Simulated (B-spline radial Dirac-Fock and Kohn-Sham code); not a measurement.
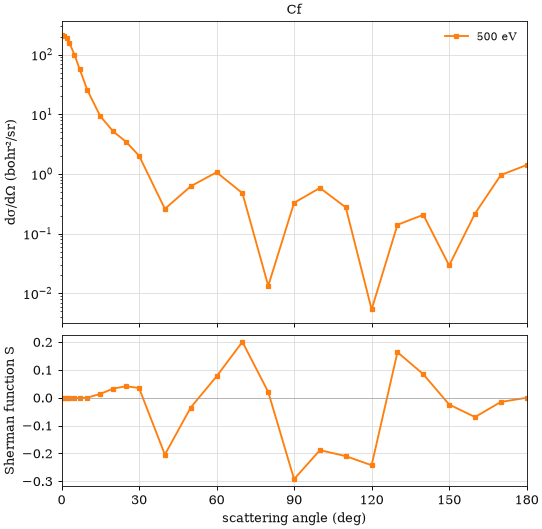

**Figure.** Differential cross section for elastic electron scattering and the Sherman function against angle at 500 eV, computed at the marked angles. It refers to the californium atom. Computed with a B-spline radial code: Dirac partial waves in the static Dirac–Fock field with Furness–McCarthy exchange, no polarisation or absorption.

Summarise the result.

At 500 eV the cross section is 214 bohr²/sr at 0°, 0.33 at 90° and 1.4 at 180°, with minima near 40°, 80°, 120° and 150°; among the marked angles the Sherman function is largest in size at 90° (−0.29), though it can peak far more sharply between them at a deep minimum; the integral is 16.1 bohr².
